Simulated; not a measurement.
# GeNH4Cl (SMILES [NH2][GeH2][Cl]): wB97X/cc-pVDZ

What is the vertical ionisation energy of GeNH4Cl at wB97X/cc-pVDZ? 

The results are computed with an electronic-structure code.

68 further runs of the same task are left out: 68 set aside as unsound or not needed.

## (1) The molecule

GeNH4Cl has 7 atoms, charge 0, and is taken as a singlet. SMILES: `[NH2][GeH2][Cl]`. The coordinates come from a PBE0-D4/def2-TZVP relaxation. This is one conformer, not always the lowest.

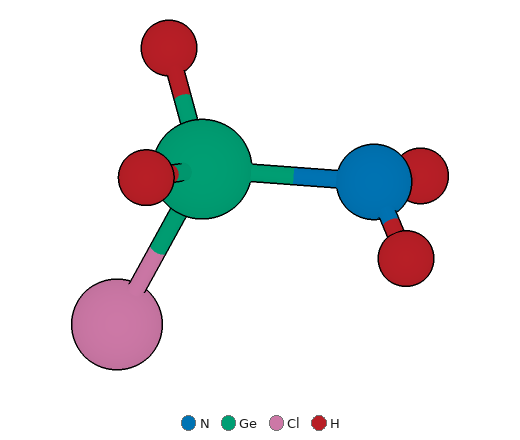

The structure, seen from a chosen angle (nitrogen blue, germanium teal, chlorine pink, hydrogen red).

## (2) The energy at wB97X/cc-pVDZ

The input, molecule.yaml:

```yaml
basis:
  gaussian:
    orbitals: cc-pVDZ
crystal:
  periodic: [false, false, false]
  atoms:
    - symbol: "N"
      position_ang: [-0.792900, 0.515500, -0.722700]
    - symbol: Ge
      position_ang: [0.579900, 0.003300, 0.353200]
    - symbol: Cl
      position_ang: [0.394500, -2.054600, 1.034500]
    - symbol: H
      position_ang: [-1.700900, 0.526800, -0.279600]
    - symbol: H
      position_ang: [-0.858900, 0.014700, -1.597700]
    - symbol: H
      position_ang: [0.559300, 0.864900, 1.617200]
    - symbol: H
      position_ang: [1.880200, 0.061300, -0.450600]
hamiltonian:
  xc: {name: wB97X}
accuracy: high
output: {orbitals: {seedname: orbitals}}
```

The run is started by

```console
$ dft run molecule.yaml --threads 1 --pin off --max-ram 3480MiB --events-out events.jsonl --progress --plain --runs-dir runs
```

Log:

```text
Warning: RAYON_NUM_THREADS=1 ignored (pool sized by the plan → 1); use --threads N
Functional definition: wB97X
  name "wB97X"
  parameter omega = 0.3/bohr
  parameter cx = 0.157706
  parameter cx1 = 0.726479
  parameter cx2 = 1.04760
  parameter cx3 = -5.70635
  parameter cx4 = 13.2794
  parameter css1 = -4.33879
  parameter css2 = 18.2308
  parameter css3 = -31.7430
  parameter css4 = 17.2901
  parameter cos1 = 2.37031
  parameter cos2 = -11.3995
  parameter cos3 = 6.58405
  parameter cos4 = -3.78132
  exchange = spin_sum(e_x_unif_sr(omega)*poly(b97_u_x, 1 - cx, cx1, cx2, cx3, cx4)) + cx*exact_x_sr(omega)
      + exact_x_lr(omega)
  correlation = spin_sum(e_c_pw_same_spin*poly(b97_u_same, 1, css1, css2, css3, css4))
      + integral(e_c_pw_opposite_spin*poly(b97_u_opposite, 1, cos1, cos2, cos3, cos4))
1818 factors; integrals over basis functions are off by at most 4.5e-9 eV
325 factors; integrals over basis functions are off by at most 2.2e-9 eV
mean field evaluation 1: about -70593.9142 eV, gradient 4.2e1 eV
mean field evaluation 2: about -70594.1539 eV, gradient 4.0e1 eV
mean field evaluation 4: about -70597.4686 eV, gradient 1.0e0 eV
mean field evaluation 8: about -70597.5475 eV, gradient 2.7e-2 eV
mean field evaluation 16: about -70597.5475 eV, gradient 3.2e-6 eV
mean field -70597.54751477 eV, -2594.4120184315 hartree, gradient 3.0e-8 eV, S^2 0.000000; 0 other end points of the search recorded, 0 dependent functions left out
reference -70597.54751204 eV, -2594.4120183310 hartree; 30, 30 occupied and 49, 49 virtual orbitals, 1818 factors
Total energy: -70597.54751204 eV, -2594.4120183310 hartree
```

Wall time 27 s (1 thread of Arm Neoverse V1, shared host); peak memory 0.47 GiB.

## (3) The doublet cation, same level

The input, in.yaml:

```yaml
basis:
  gaussian:
    orbitals: cc-pVDZ
crystal:
  periodic: [false, false, false]
  atoms:
    - {symbol: N, position_ang: [-0.792900, 0.515500, -0.722700]}
    - {symbol: Ge, position_ang: [0.579900, 0.003300, 0.353200]}
    - {symbol: Cl, position_ang: [0.394500, -2.054600, 1.034500]}
    - {symbol: H, position_ang: [-1.700900, 0.526800, -0.279600]}
    - {symbol: H, position_ang: [-0.858900, 0.014700, -1.597700]}
    - {symbol: H, position_ang: [0.559300, 0.864900, 1.617200]}
    - {symbol: H, position_ang: [1.880200, 0.061300, -0.450600]}
total_charge: 1
accuracy: high
magnetization:
  spin_polarized: true
  initial_magnetization: 1
hamiltonian:
  xc: {name: wB97X}
output:
  orbitals: {seedname: orbitals}
```

The run is started by

```console
$ dft run in.yaml --threads 1 --pin off --max-ram 3480MiB --events-out events.jsonl --progress --plain --runs-dir runs
```

Log:

```text
Warning: RAYON_NUM_THREADS=1 ignored (pool sized by the plan → 1); use --threads N
Functional definition: wB97X
  name "wB97X"
  parameter omega = 0.3/bohr
  parameter cx = 0.157706
  parameter cx1 = 0.726479
  parameter cx2 = 1.04760
  parameter cx3 = -5.70635
  parameter cx4 = 13.2794
  parameter css1 = -4.33879
  parameter css2 = 18.2308
  parameter css3 = -31.7430
  parameter css4 = 17.2901
  parameter cos1 = 2.37031
  parameter cos2 = -11.3995
  parameter cos3 = 6.58405
  parameter cos4 = -3.78132
  exchange = spin_sum(e_x_unif_sr(omega)*poly(b97_u_x, 1 - cx, cx1, cx2, cx3, cx4)) + cx*exact_x_sr(omega)
      + exact_x_lr(omega)
  correlation = spin_sum(e_c_pw_same_spin*poly(b97_u_same, 1, css1, css2, css3, css4))
      + integral(e_c_pw_opposite_spin*poly(b97_u_opposite, 1, cos1, cos2, cos3, cos4))
1817 factors; integrals over basis functions are off by at most 4.5e-9 eV
325 factors; integrals over basis functions are off by at most 2.2e-9 eV
mean field evaluation 1: about -70577.3354 eV, gradient 4.5e1 eV
mean field evaluation 2: about -70568.3548 eV, gradient 6.0e1 eV
mean field evaluation 4: about -70586.0140 eV, gradient 5.0e0 eV
mean field evaluation 8: about -70586.3705 eV, gradient 6.7e-1 eV
mean field evaluation 16: about -70586.3971 eV, gradient 2.5e-3 eV
mean field evaluation 32: about -70587.2782 eV, gradient 6.1e-1 eV
mean field -70587.28304096 eV, -2594.0348059765 hartree, gradient 2.8e-8 eV, S^2 0.761205; 4 other end points of the search recorded, 0 dependent functions left out
reference -70587.28303830 eV, -2594.0348058785 hartree; 30, 29 occupied and 49, 50 virtual orbitals, 1817 factors
Total energy: -70587.28303830 eV, -2594.0348058785 hartree
```

It took 77 s on 1 thread of Arm Neoverse V1, shared host; peak memory 0.8 GiB.

## (4) Outcome

At wB97X/cc-pVDZ:

| quantity | value |
| --- | --- |
| singlet GeNH4Cl: total energy | -2594.41202 Eh |
| singlet GeNH4Cl: HOMO energy | -10.17 eV |
| singlet GeNH4Cl: LUMO energy | 2.68 eV |
| singlet GeNH4Cl: HOMO–LUMO gap | 12.85 eV |
| doublet cation: total energy | -2594.03481 Eh |
| doublet cation: HOMO energy (highest over α and β) | -16.39 eV |
| doublet cation: LUMO energy (lowest over α and β) | -10.31 eV |
| doublet cation: ⟨S²⟩ | 0.761 |
| vertical ionisation energy (to the doublet cation) | 10.264 eV |

In words: The vertical ionisation energy comes to 10.26 eV (237 kcal/mol). −ε(HOMO) before ionisation, 10.17 eV, is 0.10 eV below this ionisation energy.
